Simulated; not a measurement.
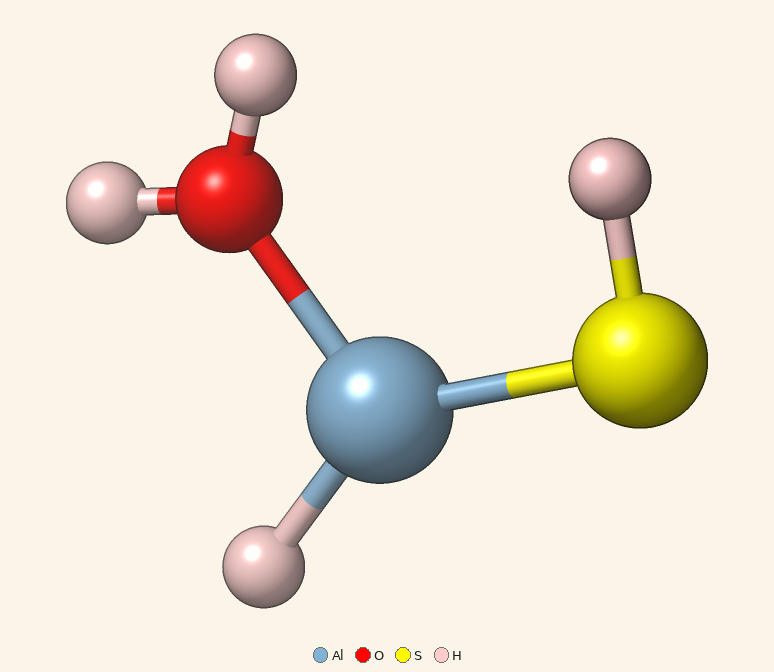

The species has charge +1 and is a spin singlet. The geometry was computed by an optimisation with PBE0-D4/def2-TZVP. No frequency run is at hand to confirm it as a minimum. Level of theory: RKS PBE0-D4/def2-TZVPP.

Computed properties:

The species is AlH4OS(+).
- HOMO energy (Kohn–Sham orbital): −12.71 eV
- LUMO energy (Kohn–Sham orbital): −5.95 eV
- HOMO–LUMO gap: 6.76 eV
- dispersion correction: −7.8 kJ/mol

Cost: the PBE0-D4/def2-TZVPP run behind this (7 atoms in its input) took 1.6 s on 2 threads of Intel Xeon Platinum 8488C. The host was shared with other jobs. The program was a development build.
